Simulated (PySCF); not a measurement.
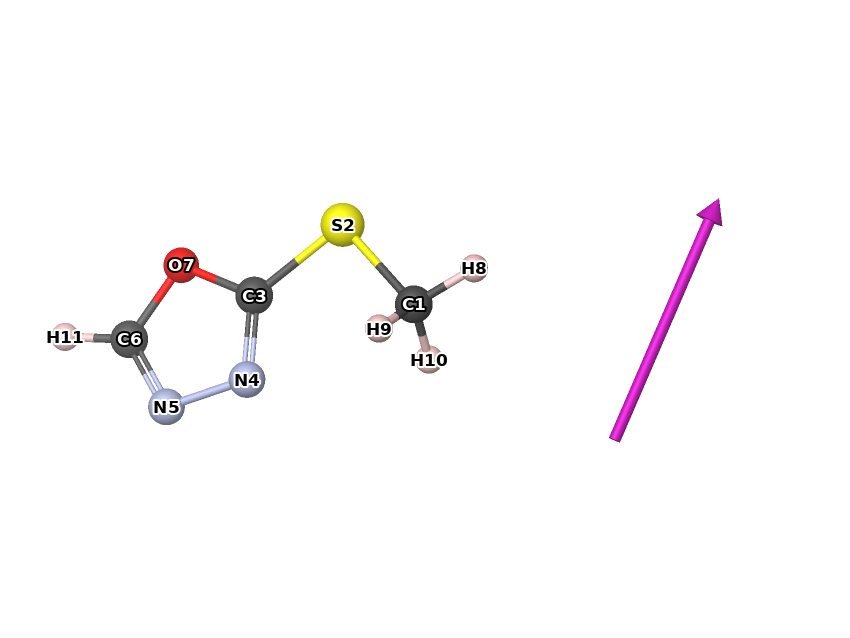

The arrow beside the molecule shows the direction of the dipole moment, from the negative to the positive end (its length means nothing). The computed structure is the end point of a GFN2-xTB optimisation. No frequency run is at hand to confirm it as a minimum. Properties computed with B3LYP/def2-SVPD, gas phase (PySCF 2.14.0).

Estimate the dipole moment.

Answer. 1.91 D; it points from the side of N5 to the side of S2, H8 (the outermost atoms at the two ends).

The TDDFT B3LYP/def2-SVPD run behind this (11 atoms in its input) took 22 s of wall time on one thread of Arm Neoverse V1, with a peak memory of 0.69 GiB. The host was shared with other jobs.
